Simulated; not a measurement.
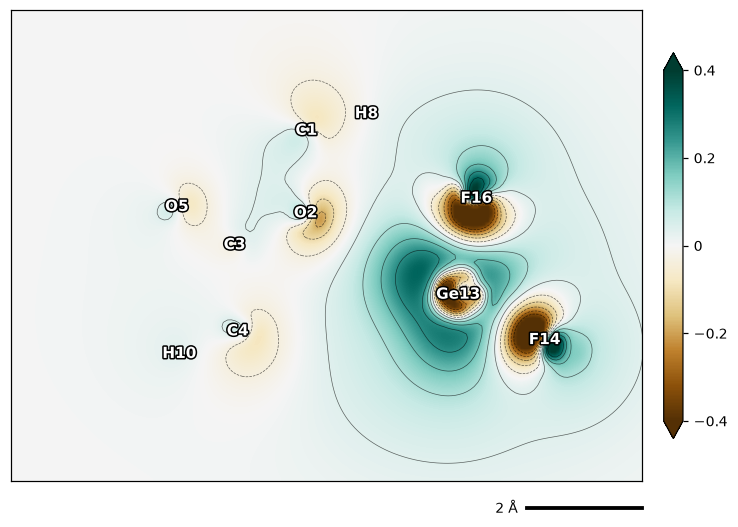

The picture shows: C3H6O2···F4Ge. The LUMO on the plane of atoms O2, C3 and O5 (values in Å⁻³ᐟ²; the overall sign is arbitrary).

Geometry: PBE0-D4/def2-TZVP.

These are results of an electronic-structure code, RKS PBE0-D4/def2-TZVPPD, not measurements.

```xyz
16

C     0.7263    1.7581   -0.8561
O     0.2010    0.4805   -0.4864
C    -0.1261   -0.3134   -1.5302
C    -0.6681   -1.6324   -1.0820
O     0.0157    0.0333   -2.6688
H     1.6336    1.6359   -1.4479
H    -0.0062    2.3113   -1.4441
H     0.9410    2.2743    0.0747
H     0.0715   -2.1522   -0.4709
H    -0.9156   -2.2296   -1.9555
H    -1.5573   -1.4821   -0.4676
F    -1.6177   -0.2263    1.7682
Ge   -0.0597   -0.1287    2.4228
F    -0.2014   -0.4605    4.0798
F     0.9775   -1.2990    1.7749
F     0.5853    1.4309    2.2892
```

What is the character of this orbital?

Its weight (Hirshfeld) is mainly on Ge13 (about 50 %), F12 (about 10 %), F15 (about 10 %), F16 (about 10 %) and F14 (about 10 %). Its energy is −1.85 eV.

The PBE0-D4/def2-TZVPPD run behind this (16 atoms in its input) needed 3.2 s of wall time on one NVIDIA H100 GPU, with 11 threads of AMD EPYC 7R13. The host was shared, and the program was a development build.
